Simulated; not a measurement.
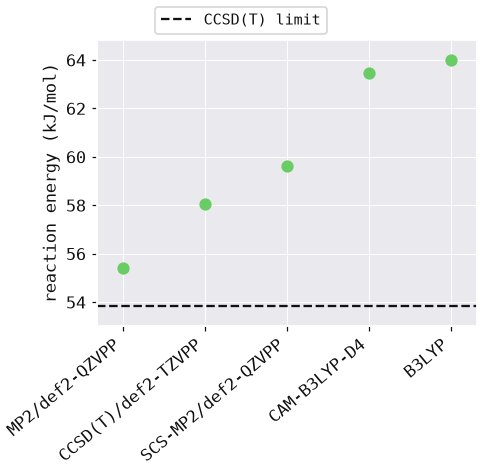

Electronic reaction energy of CH₅FGeO₂ ([CH3][Ge]([OH])([OH])[F]) + CH₄ (C) → C₂H₇FGeO ([CH3][Ge]([CH3])([OH])[F]) + H₂O (O) (SMILES in brackets) at several levels (functionals in def2-TZVPP unless a basis is named), isolated molecules at PBE0-D4 triple-zeta geometries, minima by their frequencies, no zero-point or thermal terms. The line is frozen-core CCSD(T) at the basis limit (MP2 extrapolated from triple and quadruple zeta, plus CCSD(T) less MP2 in a smaller set). No dispersion term is added to B3LYP. The distance of MP2/def2-QZVPP, CCSD(T)/def2-TZVPP and SCS-MP2/def2-QZVPP to the limit includes basis error. The limit lies 4.2 kJ/mol from CCSD(T)/def2-TZVPP, so the line itself is uncertain by a part of that.

> What range do the values span, the line included?

From 53.8 kJ/mol (CCSD(T) limit) to 64.0 kJ/mol (B3LYP).

> What do zero-point energy and temperature add?

Zero-point change −1.5 kJ/mol; at 298.15 K and 1 bar the CCSD(T) limit plus thermal terms gives an enthalpy of reaction of 53.4 and a free energy of 50.0 kJ/mol (harmonic PBE0-D4 modes, ideal gas).

Known limits of this run: no scalar relativity up to krypton; outer-core shells are correlated without core-valence functions, which makes the correlated values less sure.
